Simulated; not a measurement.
# AlN/LiF: band offsets and transmission through a thin layer, part 2 of 5

Is the second crystal in AlN/LiF a barrier for electrons, for holes, or both? The lead is AlN rock salt(001) and the layer set into it LiF rock salt(001), on a common net of side 2.878 Å (+0.0 % and +0.0 % against typed lattice constants near PBE's). Layer spacings come from each crystal relaxed along the normal on that net, and the joins take the mean spacing. The first steps treat the bulk crystals alone. r2SCAN has lattice constants of its own, so the true strain differs.

r2SCAN DFT, plane waves, PAW files (the session's first sound run).

So far. Step 3 (The bulk crystal and its band edges, crystal AlN rock …): The searched edges give 5.30 eV, as on the mesh.

The structure was built from a prototype and need not be the compound's stable phase.

### Step 4. Relaxing along the normal, crystal LiF rock salt(001)

System of this step: LiF. The structure is cubic, space group Fm-3m (No. 225). Conventional cell: a = 4.070 Å, b = 4.070 Å, c = 4.070 Å, α = 90.00°, β = 90.00°, γ = 90.00°. Nearest to F lie 6 Li at 2.03 to 2.04 Å. Nearest to Li lie 6 F at 2.03 to 2.04 Å. Farther neighbours and most contacts between anions are not listed.

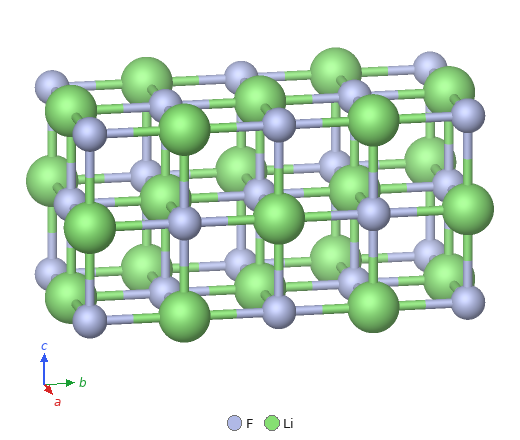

The cell of this step (fluorine light blue, lithium green). 1×2×1 conventional cells are drawn. Some periodic images of atoms are drawn too.

The crystal is held to the common net and relaxed along the normal.

The input, input.yaml:

```yaml
crystal:
  lattice:
    - [2.878, 0.0, 0.0]
    - [0.0, 2.878, 0.0]
    - [0.0, 0.0, 4.0699253572]
  atoms:
    - { symbol: F, position: [0.0, 0.0, 0.0] }
    - { symbol: Li, position: [0.5, 0.5, 0.0] }
    - { symbol: F, position: [0.5, 0.5, 0.5] }
    - { symbol: Li, position: [0.0, 0.0, 0.5] }
kpoints:
  mp_grid: { grid: [8, 8, 6] }
scf:
  occupations: { method: fixed }
  max_iter: 120
hamiltonian:
  xc: r2scan
output: {}
relax:
  f_tol: 0.01
  max_steps: 40
  cell: { fix: [a, b, angles] }
```

Launch:

```console
$ dft run input.yaml --threads 4 --pin off --max-ram 10240MiB --backend cpu --events-out ev --progress --plain --runs-dir out
```

Numbers of over 12 decimals in the logs are rounded to 6 here.

Output:

```text
[...]
Crystal: 4 atoms, lattice volume = 33.711 Å³
Basis set: ecut = 500 eV, 855 PW (Γ), exchange–correlation on 96×96×120 points (64 copies of the dense FFT grid, shifted against one another)
Bands: 14, of which v1, the nominal top of the filled ones, is band 10 counted from 1 (9 counted from 0)
Symmetry: 32 space group operations
[...]
k-points: 60 of 384
[...]
SCF iter   1: F=—  HF=-2036.553525 eV  |F-HF|=—  |Δ(HF+E_count)|=         —  Δρ=7.72e-3  dr2=1.82e-2  dr2_τ=6.32e-2  ethr=1.77e-3  ⟨swp⟩=4.0  Hψ=3844  notcnv=0  defer=94
[...]
SCF iter   6: F=-2036.637788 eV  HF=-2036.637788 eV  |F-HF|=2.37e-8  |Δ(HF+E_count)|=   1.57e-7  Δρ=1.14e-5  dr2=1.13e-8  dr2_τ=4.43e-9  ethr=5.00e-10  ⟨swp⟩=3.4  Hψ=2347  notcnv=0
SCF 1 converged in 6 iterations: F = -2036.637788 eV  dr2 = 1.13e-8
[...]
relax step   1: F+E_penalty+E_count = -2036.63778759 eV  Δ(F+E_penalty+E_count) = +0.000e0 eV  max|allowed force component| = 4.329e-29 eV/Å  Δτ_max = 0.0000 Å  P = -4.057 GPa  Ω = 33.711 Å³  fix = [a, b, alpha, beta, gamma]  reactions: a -4.058, b -4.058 GPa  (6 SCF iters, dr2 threshold 1.00e-7 eV, accepted)
Crystal: 4 atoms, lattice volume = 33.489 Å³
[...]
SCF iter   4: F=-2036.643094 eV  HF=-2036.643094 eV  |F-HF|=7.41e-8  |Δ(HF+E_count)|=   1.66e-8  Δρ=2.47e-5  dr2=5.48e-8  dr2_τ=1.56e-8  ethr=2.00e-9  ⟨swp⟩=2.6  Hψ=2857  notcnv=0
SCF 2 converged in 4 iterations: F = -2036.643094 eV  dr2 = 5.48e-8
relax step   2: F+E_penalty+E_count = -2036.64309423 eV  Δ(F+E_penalty+E_count) = -5.307e-3 eV  max|allowed force component| = 8.160e-30 eV/Å  Δτ_max = 0.0000 Å  P = -3.658 GPa  Ω = 33.489 Å³  energy of the carried Pulay correction = +1.593e-4 eV  fix = [a, b, alpha, beta, gamma]  reactions: a -3.802, b -3.802 GPa  (4 SCF iters, dr2 threshold 4.00e-7 eV, accepted)
Crystal: 4 atoms, lattice volume = 32.401 Å³
Basis set: ecut = 500 eV, 839 PW (Γ), exchange–correlation on 96×96×120 points (64 copies of the dense FFT grid, shifted against one another)
[...]
SCF iter   5: F=-2036.652911 eV  HF=-2036.652911 eV  |F-HF|=8.45e-8  |Δ(HF+E_count)|=   1.48e-6  Δρ=3.37e-5  dr2=8.73e-8  dr2_τ=2.51e-8  ethr=2.00e-9  ⟨swp⟩=4.0  Hψ=2691  notcnv=0
SCF 3 converged in 5 iterations: F = -2036.652911 eV  dr2 = 8.73e-8
relax step   3: F+E_penalty+E_count = -2036.65291135 eV  Δ(F+E_penalty+E_count) = -9.817e-3 eV  max|allowed force component| = 8.998e-31 eV/Å  Δτ_max = 0.0000 Å  P = -1.272 GPa  Ω = 32.401 Å³  energy of the carried Pulay correction = +9.663e-4 eV  fix = [a, b, alpha, beta, gamma]  reactions: a -2.421, b -2.421 GPa  (5 SCF iters, dr2 threshold 4.00e-7 eV, accepted)
[...]
relax step   4: F+E_penalty+E_count = -2036.65342941 eV  Δ(F+E_penalty+E_count) = -5.181e-4 eV  max|allowed force component| = 1.972e-30 eV/Å  Δτ_max = 0.0000 Å  P = -1.799 GPa  Ω = 32.613 Å³  energy of the carried Pulay correction = +8.059e-4 eV  fix = [a, b, alpha, beta, gamma]  reactions: a -2.707, b -2.707 GPa  (4 SCF iters, dr2 threshold 4.00e-7 eV, accepted)
[...]
relax step   5: F+E_penalty+E_count = -2036.65244210 eV  Δ(F+E_penalty+E_count) = +9.873e-4 eV  max|allowed force component| = 1.060e-29 eV/Å  Δτ_max = 0.0000 Å  P = -1.771 GPa  Ω = 32.613 Å³  fix = [a, b, alpha, beta, gamma]  reactions: a -2.689, b -2.689 GPa  stress off target by 6.55e-2 GPa on what of the cell is left free  SCF on the basis re-selected at this cell (its energy is not comparable with the rows above)  (6 SCF iters)
[...]
relax step   6: F+E_penalty+E_count = -2036.65243465 eV  Δ(F+E_penalty+E_count) = +7.456e-6 eV  max|allowed force component| = 8.258e-31 eV/Å  Δτ_max = 0.0000 Å  P = -1.803 GPa  Ω = 32.627 Å³  energy of the carried Pulay correction = -1.040e-5 eV  fix = [a, b, alpha, beta, gamma]  reactions: a -2.706, b -2.706 GPa  (3 SCF iters, dr2 threshold 1.07e-8 eV, accepted)
[...]
SCF iter   5: F=-2036.652441 eV  HF=-2036.652441 eV  |F-HF|=1.59e-12  |Δ(HF+E_count)|=  5.87e-11  Δρ=1.11e-7  dr2=1.99e-12  dr2_τ=4.23e-13  ethr=1.00e-12  ⟨swp⟩=3.0  Hψ=2280  notcnv=0
SCF 7 converged in 5 iterations: F = -2036.652441 eV  dr2 = 1.99e-12
relax step   7: F+E_penalty+E_count = -2036.65244140 eV  Δ(F+E_penalty+E_count) = -6.757e-6 eV  max|allowed force component| = 2.715e-30 eV/Å  Δτ_max = 0.0000 Å  P = -1.804 GPa  Ω = 32.627 Å³  fix = [a, b, alpha, beta, gamma]  reactions: a -2.707, b -2.707 GPa  stress off target by 2.48e-3 GPa on what of the cell is left free  SCF on the basis re-selected at this cell (its energy is not comparable with the rows above)  (5 SCF iters)
basis re-selected at this cell: Δ(F+E_penalty+E_count) = -6.757e-6 eV, ΔP = -0.001 GPa vs the last step (what re-selecting the basis moved, of the pressure what is left beyond the Pulay correction that the steps carried, after the strain that the cell walked since its last selection, with what the two solves' SCF thresholds leave and, on support functions, any second-order correction that the steps lacked; it is no m [...]
SCF converged after 5 iterations
Free energy (F): -2036.652441 eV
[...]
Internal energy: -2036.652441 eV  (E = F + TS)
E sigma→0 (E₀):  -2036.652441 eV
Fermi energy:    0.403761 eV
[...]
--- Stress (GPa, compression-positive) ---
       -2.707031      -0.000000      -0.000000
       -0.000000      -2.707031      -0.000000
       -0.000000      -0.000000       0.002483
  P = ⅓ Tr σ = -1.8039 GPa (-18.039 kbar)
--- Relaxed structure (5 steps of the walk, 5 accepted, 2 SCFs on fresh bases) ---
[...]
cell:  # Å, volume = 32.6267 Å³
    - [2.878, 0, 0]
    - [0, 2.878, 0]
    - [0, 0, 3.939046]
  atoms:
    - { symbol: F, position: [0, 0, 0] }
    - { symbol: Li, position: [0.5, 0.5, 0] }
    - { symbol: F, position: [0.5, 0.5, 0.5] }
    - { symbol: Li, position: [0, 0, 0.5] }
```

Elapsed: 5.8 s, on 4 threads of Arm Neoverse V2, shared host; peak memory 0.4 GiB.

Step by step:

| step | energy less that of the first step (eV) | largest force component (eV/Å) | pressure (GPa) | volume (Å³) |
| --- | --- | --- | --- | --- |
| 1 | 0.0000 | 0.0000 | -4.06 | 33.71 |
| 2 | -0.0053 | 0.0000 | -3.66 | 33.49 |
| 3 | -0.0151 | 0.0000 | -1.27 | 32.40 |
| 4 | -0.0156 | 0.0000 | -1.80 | 32.61 |
| 5* | -0.0147 | 0.0000 | -1.77 | 32.61 |
| 6 | -0.0146 | 0.0000 | -1.80 | 32.63 |
| 7* | -0.0147 | 0.0000 | -1.80 | 32.63 |

Relaxation steps marked * repeat the geometry before them on a plane-wave basis chosen anew for their cell, so energy and pressure can jump there.

Forces are held to the 32 operations that the run works with; a distortion that breaks them can't arise in this run.

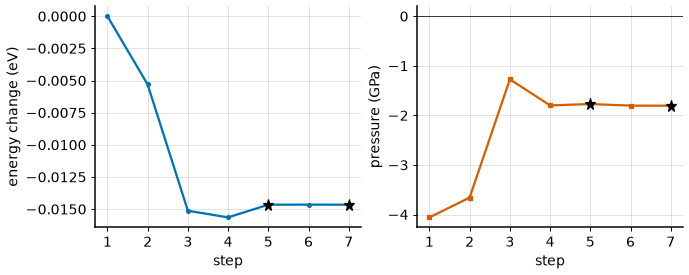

Energy and pressure along the relaxation. Stars mark steps on a basis chosen anew.

| cell as run | before | after | change |
| --- | --- | --- | --- |
| a (Å) | 2.878 | 2.878 | +0.0 % |
| b (Å) | 2.878 | 2.878 | +0.0 % |
| c (Å) | 4.070 | 3.939 | -3.2 % |
| volume (Å³/atom) | 8.43 | 8.16 | -3.2 % |

The relaxed structure:

```xyz
4
Lattice="2.8780 0.0000 0.0000 0.0000 2.8780 0.0000 0.0000 0.0000 3.9390" Properties=species:S:1:pos:R:3 pbc="T T T"
F     0.0000    0.0000    0.0000
Li    1.4390    1.4390    0.0000
F     1.4390    1.4390    1.9695
Li    0.0000    0.0000    1.9695
```

Numbers from this step:

| Property | Result |
| --- | --- |
| free energy | -2036.6524 eV |
| Fermi energy | 0.4038 eV |
| pressure | -1.804 GPa |

### Step 5. Band edges, crystal LiF rock salt(001)

The band edges of the next crystal.

Edit input.yaml of step 4 so:

```diff
@@ -4,3 +4,3 @@
     - [0.0, 2.878, 0.0]
-    - [0.0, 0.0, 4.0699253572]
+    - [0.0, 0.0, 3.9390458947]
   atoms:
@@ -12,2 +12,3 @@
   mp_grid: { grid: [8, 8, 6] }
+  band_path: { path: [VBM, CBM], npoints: 24 }
 scf:
@@ -17,6 +18,7 @@
   xc: r2scan
-output: {}
-relax:
-  f_tol: 0.01
-  max_steps: 40
-  cell: { fix: [a, b, angles] }
+output:
+  eigenvalues: true
+checkpoint:
+  write: LiF.run
+  compress: false
+  write_wavefunctions: false
```

Output:

```text
[...]
Crystal: 4 atoms, lattice volume = 32.627 Å³
Basis set: ecut = 500 eV, 839 PW (Γ), exchange–correlation on 96×96×120 points (64 copies of the dense FFT grid, shifted against one another)
Bands: 14, of which v1, the nominal top of the filled ones, is band 10 counted from 1 (9 counted from 0)
Symmetry: 32 space group operations
[...]
k-points: 60 of 384
[...]
SCF iter   1: F=—  HF=-2036.566962 eV  |F-HF|=—  |Δ(HF+E_count)|=         —  Δρ=7.59e-3  dr2=1.67e-2  dr2_τ=6.60e-2  ethr=1.77e-3  ⟨swp⟩=4.1  Hψ=3860  notcnv=0  defer=91
[...]
SCF iter   6: F=-2036.652441 eV  HF=-2036.652441 eV  |F-HF|=3.39e-8  |Δ(HF+E_count)|=   7.76e-8  Δρ=1.56e-5  dr2=1.96e-8  dr2_τ=7.60e-9  ethr=5.00e-10  ⟨swp⟩=3.1  Hψ=3019  notcnv=0
SCF 1 converged in 6 iterations: F = -2036.652441 eV  dr2 = 1.96e-8
[...]
SCF converged after 6 iterations
Free energy (F): -2036.652441 eV
[...]
Internal energy: -2036.652441 eV  (E = F + TS)
E sigma→0 (E₀):  -2036.652441 eV
Fermi energy:    0.403780 eV
[...]
--- Band table (eV; the first three rows and the last of 60) ---
  k-point 0: bands = [... 6 lower, -0.6892, 0.3211, 0.4038, 0.4038, 10.4461, 16.8458, 17.6264, 19.1826]
  k-point 1: bands = [... 6 lower, -0.6185, 0.1556, 0.3281, 0.3281, 10.7513, 16.0490, 17.8978, 19.7053]
  k-point 2: bands = [... 6 lower, -0.4236, -0.3203, 0.1230, 0.1230, 11.6271, 14.5305, 18.7112, 20.6257]
  k-point 59: bands = [... 6 lower, -1.6308, -1.6308, -0.4685, -0.4685, 16.4733, 16.4733, 16.4733, 16.4733]
```

Elapsed: 2.1 s, on 4 threads; peak memory 0.36 GiB; 7.3 s of CPU time.

Numbers from this step:

* gap on the k-mesh: 10.04 eV
* gap on path: 10.04 eV, by band count; negative where bands overlap

Levels at VBM (eV): -3.00, -1.09, -1.09, -0.08, 0.00, 0.00.

The searched edges give 10.0 eV, as on the mesh.

### Step 6. T(E) of the stack, stack AlN 9 / LiF 2, barrier thickness 3.96 Å

This step: r2SCAN DFT, plane waves, PAW files; ballistic transmission by layer matching, the first crystal as both leads.

System of this step: AlN (9) / LiF (2). The cell holds 22 atoms: 9 N, 9 Al, 2 F and 2 Li. Its edges and angles: a = 2.878 Å, b = 2.878 Å, c = 22.092 Å, α = 86.3°, β = 86.3°, γ = 90.0°. Regions: 0: AlN, 18 atoms (9 N and 9 Al); 1: LiF, 4 atoms (2 F and 2 Li). The structure's axis is c.

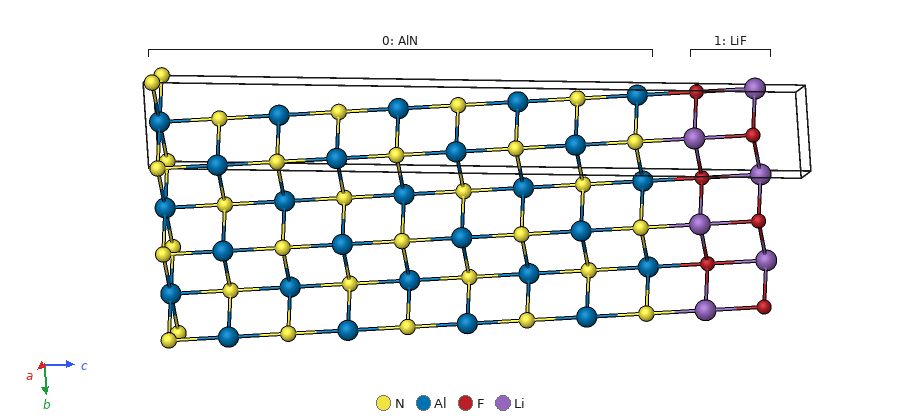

The cell of this step (nitrogen yellow, aluminium blue, fluorine red, lithium purple). 1×3×1 cells are drawn. Some periodic images of atoms are drawn too.

The layer is set into the first crystal, whose middle serves as both leads. T(E) is solved over a window about the lead's gap, at the wavevectors (0, 0).

The input, input.yaml:

```yaml
crystal:
  lattice:
    - [2.878, 0.0, 0.0]
    - [0.0, 2.878, 0.0]
    - [1.439, 1.439, 21.9983763076]
  atoms:
    - { symbol: "N", position: [0.0, 0.0, 0.0] }
    - { symbol: Al, position: [0.5, 0.5, 0.0] }
    - { symbol: "N", position: [0.4543922642, 0.4543922642, 0.0912154715] }
    - { symbol: Al, position: [-0.0456077358, -0.0456077358, 0.0912154715] }
    - { symbol: "N", position: [-0.0912154715, -0.0912154715, 0.1824309431] }
    - { symbol: Al, position: [0.4087845285, 0.4087845285, 0.1824309431] }
    - { symbol: "N", position: [0.3631767927, 0.3631767927, 0.2736464146] }
    - { symbol: Al, position: [-0.1368232073, -0.1368232073, 0.2736464146] }
    - { symbol: "N", position: [-0.1824309431, -0.1824309431, 0.3648618862] }
    - { symbol: Al, position: [0.3175690569, 0.3175690569, 0.3648618862] }
    - { symbol: "N", position: [0.2719613211, 0.2719613211, 0.4560773577] }
    - { symbol: Al, position: [-0.2280386789, -0.2280386789, 0.4560773577] }
    - { symbol: "N", position: [-0.2736464146, -0.2736464146, 0.5472928293] }
    - { symbol: Al, position: [0.2263535854, 0.2263535854, 0.5472928293] }
    - { symbol: "N", position: [0.1807458496, 0.1807458496, 0.6385083008] }
    - { symbol: Al, position: [-0.3192541504, -0.3192541504, 0.6385083008] }
    - { symbol: "N", position: [-0.3648618862, -0.3648618862, 0.7297237724] }
    - { symbol: Al, position: [0.1351381138, 0.1351381138, 0.7297237724] }
    - { symbol: F, position: [0.0899516514, 0.0899516514, 0.8200966971] }
    - { symbol: Li, position: [-0.4100483486, -0.4100483486, 0.8200966971] }
    - { symbol: F, position: [-0.4548135376, -0.4548135376, 0.9096270752] }
    - { symbol: Li, position: [0.0451864624, 0.0451864624, 0.9096270752] }
kpoints:
  mp_grid: { grid: [8, 8, 1] }
scf:
  occupations: { method: fixed }
  max_iter: 120
hamiltonian:
  xc: r2scan
output:
  eigenvalues: true
  transmission:
    leads: [[8, 10]]
    kpoints: [[0.0, 0.0]]
    e_range: [-1.5, 7.3]
    de: 0.11
  write_potential: true
  write_density: true
  volumetric_format: npy
```

Output:

```text
Warning: crystal.symmetry: narrowed to the stabiliser of the k-point mesh — unitary ops 16 → 4; excluded 12 operations that carry a point of the 8×8×1 mesh (shift [0, 0, 0]) off the mesh (the run samples exactly the mesh kpoints.mp_grid names, as under crystal.symmetry.detect: false, and its converged state has the mesh's symmetry, not the crystal's; ε∞, the Born charges and the force constants of a linear response (`dielectric:` by the response, `phonons.method: dfpt`) are averaged over those of the crystal's operations that the state keeps within a tolerance, where `mesh_tensors`, `unaveraged_element` or `gamma_mean_max_change_ev_ang2` stands beside them; [rest of the remark cut]
[...]
Crystal: 22 atoms, lattice volume = 182.210 Å³
Basis set: ecut = 500 eV, 4653 PW (Γ), exchange–correlation on 96×96×648 points (64 copies of the dense FFT grid, shifted against one another)
Bands: 68, of which v1, the nominal top of the filled ones, is band 46 counted from 1 (45 counted from 0)
Symmetry: 4 space group operations
k-points: 21 of 64
[...]
SCF iter   1: F=—  HF=-10387.842227 eV  |F-HF|=—  |Δ(HF+E_count)|=         —  Δρ=7.64e-3  dr2=1.33e-1  dr2_τ=1.50e0  ethr=1.77e-3  ⟨swp⟩=6.2  Hψ=5650  notcnv=0  defer=397
[...]
SCF iter   8: F=-10389.081775 eV  HF=-10389.081775 eV  |F-HF|=1.96e-9  |Δ(HF+E_count)|=   7.56e-8  Δρ=3.53e-6  dr2=1.53e-8  dr2_τ=2.59e-9  ethr=1.09e-10  ⟨swp⟩=22.6  Hψ=11332  notcnv=0
SCF 1 converged in 8 iterations: F = -10389.081775 eV  dr2 = 1.53e-8
[...]
transmission: 3 of 30 steps passed
transmission: 11 of 30 steps passed
[...]
transmission: 30 of 30 steps passed
SCF converged after 8 iterations
Free energy (F): -10389.081775 eV
[...]
Internal energy: -10389.081775 eV  (E = F + TS)
E sigma→0 (E₀):  -10389.081775 eV
Fermi energy:    10.132918 eV
[...]
--- Band table (eV; the first three rows and the last of 21) ---
  k-point 0: bands = [... 42 lower, 9.8721, 9.8739, 10.1329, 10.1329, 14.9799, 15.7098, 16.0752, 16.2105, ... 18 higher]
  k-point 1: bands = [... 42 lower, 9.8069, 9.8455, 9.8771, 10.0814, 15.2664, 16.1189, 16.4563, 16.8990, ... 18 higher]
  k-point 2: bands = [... 42 lower, 9.4320, 9.4709, 9.7315, 9.8974, 15.6029, 16.8857, 17.0047, 17.3509, ... 18 higher]
  k-point 20: bands = [... 42 lower, 7.2481, 7.2529, 7.8124, 7.8281, 15.4638, 15.6162, 15.9618, 16.4506, ... 18 higher]
--- Transmission ---
  basis      : 89 plane waves across, 30 finite elements along
  points     : 1, as listed
  energies   : 81 from -1.500000 to 7.300000 eV about the Fermi level, 0.110000 eV apart; the leads are filled to 2.423479 eV, and channels, transmission and decay are at 2.460000 eV
  crystal 0  : N1Al1, at the sites [8, 10], period 2.0066 Å, over 18.06 Å; its Hamiltonian steps by up to 0.1 meV
    offset         : up to 0.0000 Å between an atom of the period and one for which it stands
    channels       : 0.000000e0 a spin
    conductance    : none, the energies end too early or step too widely for 300 K: set another output.transmission.e_range or a lower de, or, where they end at an eighth of basis.ecutwfc, a higher one
    slowest decay  : 0.3655 /Å at (0.0000, 0.0000)
  junction   : crystal 0 to crystal 0, 8.33 to 28.32 Å
    transmission   : 0.000000e0 a spin
[...]
```

The job ended after 14 s (4 threads; peak memory 1.1 GiB; 54 s of CPU time).

Numbers from this step:

| Quantity | Value |
| --- | --- |
| free energy | -10389.0818 eV |
| Fermi energy | 10.13 eV |
| gap on the k-mesh | 4.847 eV |
| potential step in the lower lead | 0.1 meV |
| slowest decay in the lead, at its filling level | 0.3655 Å⁻¹ |

One spin. The transmission, mean over the listed wavevectors by energy, zero at the highest filled level on the SCF mesh:

```
energy (eV)  transmission, mean over the listed wavevectors
      -0.95                                         0.00271
       0.04                                          4.0e-6
       1.03                                               0
       2.02                                               0
       3.01                                               0
       4.00                                               0
       4.99                                               0
       5.98                                           0.242
       6.20                                           0.824
       6.97                                           0.936
```

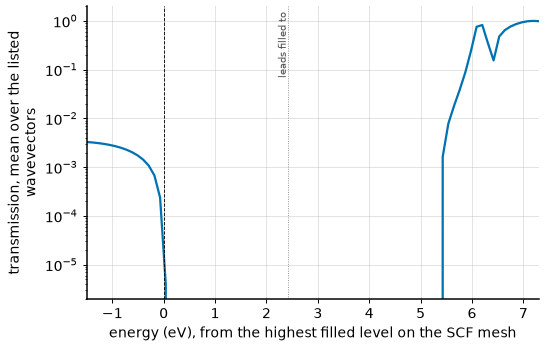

Transmission, mean over the listed wavevectors against energy.

Lower lead, k parallel (0, 0); values up to 1.5 1/Å, a degenerate pair printed once or twice; energies at which all values exceed this have no row. Im kz of the slowest decaying states against energy, zero at the highest filled level on the SCF mesh:

| energy (eV) | decay 1 (Å⁻¹) | decay 2 (Å⁻¹) | decay 3 (Å⁻¹) | decay 4 (Å⁻¹) |
| --- | --- | --- | --- | --- |
| -1.500 | 0.939 | 1.40 | - | - |
| -0.950 | 0.903 | 1.35 | - | - |
| -0.510 | 0.873 | 1.30 | - | - |
| 0.040 | 0.0705 | 0.834 | 1.25 | - |
| 0.480 | 0.202 | 0.287 | 0.801 | 1.20 |
| 1.030 | 0.278 | 0.423 | 0.758 | 1.14 |
| 1.470 | 0.317 | 0.492 | 0.721 | 1.09 |
| 2.020 | 0.350 | 0.554 | 0.672 | 1.02 |
| 2.460 | 0.366 | 0.591 | 0.629 | 0.963 |
| 3.010 | 0.375 | 0.571 | 0.625 | 0.885 |
| 3.450 | 0.375 | 0.518 | 0.646 | 0.818 |
| 4.000 | 0.365 | 0.441 | 0.664 | 0.724 |
| 4.550 | 0.343 | 0.346 | 0.617 | 0.676 |
| 4.990 | 0.241 | 0.316 | 0.514 | 0.682 |
| 5.540 | 0.263 | 0.345 | 0.685 | - |
| 5.980 | 0.0492 | 0.196 | 0.684 | - |
| 6.530 | 0.678 | - | - | - |
| 6.970 | 0.671 | - | - | - |

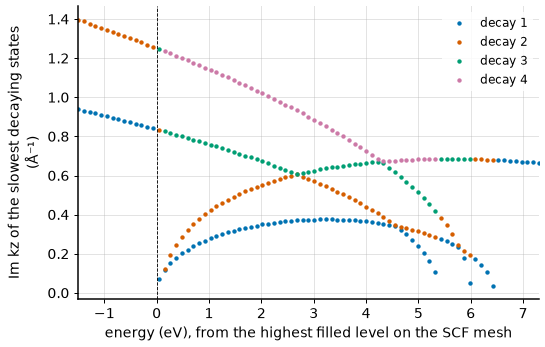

Im kz of the slowest decaying states against energy.

At the listed wavevectors the lead's channels close after +0.04 eV and open again at +5.43 eV (grid energies). At +5.63 eV, 0.2 eV over the upper of these grid energies, the mean transmission is 0.016, and at -0.16 eV it is 6.0e-4. In the worse lead the potential repeats within 0.1 meV, which the program lets pass.

(Continued in part 3 of 5.)

[Logs are printed without paths, hosts, clocks, repeated set-up lines and the standing remarks that a program may print on its own settings, such as how far it seeks lower states.]

[Hosts, paths, dates, database ids (printed as entryN), source tags and the programs' standing remarks are cut or masked in the printed files.]
